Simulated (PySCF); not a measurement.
## Excited-state calculation, with input and output: C₇H₇F

- system: C₇H₇F
- method: TDDFT OLYP/6-311G**, vertical, gas phase, core orbitals frozen in the response (PySCF 2.14.0)

The geometry comes from this level: GFN2-xTB. It belongs to a series of runs on one base structure; here: OLYP/6-311G**; 12 states; aux def2-qzvpp-jkfit; conv 1e-08.

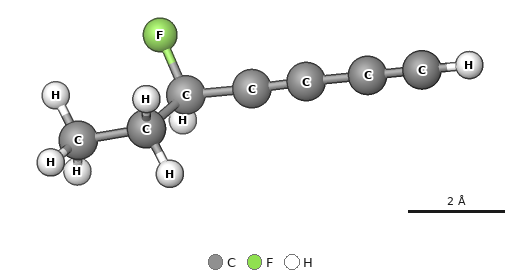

Figure 1. The input geometry (ball-and-stick view, seen at an oblique angle). Bond lengths as drawn: C–C 1.20 to 1.53 Å, C–F 1.39 Å and C–H 1.05 to 1.10 Å.

### Key numbers

```csv
quantity,value
outcome,converged
total energy,−370.633435 hartree
HOMO,−6.05 eV
LUMO,−1.61 eV
dipole moment,1.63 D
mean polarisability,82.58 a.u.
lowest singlet excitation,4.48 eV
hardware,"1 CPU thread, shared host"
wall time,34 s
peak memory,0.67 GiB
```

### Notes

Settings chosen away from the usual ones: OLYP/6-311G**; 12 states; aux def2-qzvpp-jkfit; conv 1e-08.

### Input
```
{"job": {"kind": "uv", "xc": "OLYP", "basis": "6-311G**", "nstates": 12, "ntriplets": 5, "tda": false, "scf": {"aux": "def2-qzvpp-jkfit", "conv": 1e-08}}, "charge": 0, "multiplicity": 1}
C      4.663699    -0.542293     0.120720
C      3.501203    -0.236131     0.052519
C      2.187917     0.104650    -0.016808
C      1.018709     0.389356    -0.108431
C     -0.386134     0.738493    -0.156787
F     -0.620630     1.846913     0.647886
C     -1.263826    -0.423727     0.318353
C     -2.745689    -0.104872     0.165228
H      5.676456    -0.806561     0.177802
H     -0.663434     1.049165    -1.176160
H     -1.031389    -0.620992     1.367097
H     -0.999444    -1.308184    -0.264884
H     -2.994829     0.796839     0.720126
H     -3.000317     0.050940    -0.881357
H     -3.346707    -0.925606     0.548679
```

The first line tells a small driver script what to run in PySCF; the rest is the geometry in Å.

Launch command:
```bash
OMP_NUM_THREADS=1 python <driver script> task.json out
```

### The program's output
```
final grid: 127664 points
cycle   1  E = -370.5162680408  dE =  9.157e-01  |g| = 7.277e-01  |ddm| = 5.633e+00
cycle   2  E = -370.3716509592  dE =  1.446e-01  |g| = 1.155e+00  |ddm| = 6.049e+00
cycle   3  E = -370.6125970259  dE = -2.409e-01  |g| = 2.902e-01  |ddm| = 5.266e+00
cycle   4  E = -370.6267979659  dE = -1.420e-02  |g| = 1.536e-01  |ddm| = 3.651e-01
cycle   5  E = -370.6327860608  dE = -5.988e-03  |g| = 5.001e-02  |ddm| = 3.447e-01
cycle   6  E = -370.6332544132  dE = -4.684e-04  |g| = 2.544e-02  |ddm| = 1.313e-01
cycle   7  E = -370.6334110469  dE = -1.566e-04  |g| = 9.518e-03  |ddm| = 2.952e-02
cycle   8  E = -370.6334338023  dE = -2.276e-05  |g| = 1.736e-03  |ddm| = 1.652e-02
cycle   9  E = -370.6334345293  dE = -7.270e-07  |g| = 2.214e-04  |ddm| = 9.954e-03
cycle  10  E = -370.6334345383  dE = -9.041e-09  |g| = 1.253e-04  |ddm| = 9.824e-04
cycle  11  E = -370.6334345419  dE = -3.571e-09  |g| = 3.088e-05  |ddm| = 2.554e-04
converged SCF energy = -370.6334345419

Static polarisability (au): isotropic 82.581, principal 47.011 50.203 150.529

Singlet excitations
state   eV       nm        f      main configurations
  1   4.4842    276.5   0.00034   H->L 0.99
  2   4.8135    257.6   0.00044   H-1->L 0.52, H->L+1 0.48
  3   5.0170    247.1   0.00026   H-1->L+1 0.99
  4   6.2590    198.1   0.00069   H-2->L 1.00
  5   6.5607    189.0   0.28855   H-2->L+1 0.80
  6   6.7168    184.6   0.00104   H-3->L 0.96
  7   6.7352    184.1   0.03123   H->L+2 0.94
  8   6.9061    179.5   0.05856   H-4->L 0.46, H-5->L 0.27, H-1->L+2 0.21
  9   6.9268    179.0   0.01549   H-1->L+2 0.74, H-4->L 0.15
 10   6.9710    177.9   0.00179   H-6->L 0.51, H-5->L 0.30, H-4->L 0.08
 11   7.0198    176.6   0.01270   H-3->L+1 0.91
 12   7.1670    173.0   0.00817   H-6->L 0.28, H-4->L+1 0.25, H-5->L 0.17

Triplet excitations (Tamm-Dancoff, eV): 3.7684 4.1002 4.2042 4.7918 6.0290
```

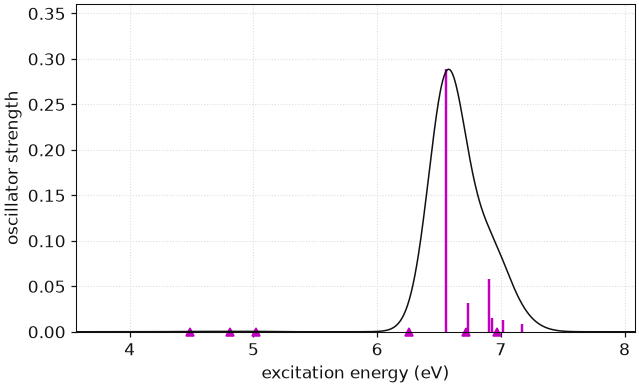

Figure 2. Computed excitations as sticks (degenerate states added up, dark ones marked on the axis), with a Gaussian envelope of 0.35 eV full width at half maximum, scaled to the tallest. Of the 12 states the lowest lies at 4.48 eV (f = 0.000); the strongest line is at 6.56 eV, or 189 nm (f = 0.289).

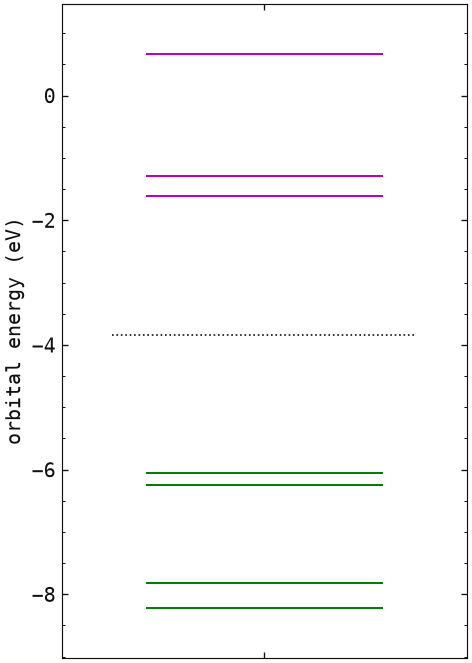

Figure 3. Orbital energies near the frontier; the dotted line parts filled from empty levels, and levels within 0.02 eV of each other stand side by side. Highest filled −6.05 eV, lowest empty −1.61 eV, 4.44 eV apart.

Hardware used: one thread of Arm Neoverse V2. The machine was shared with other jobs.
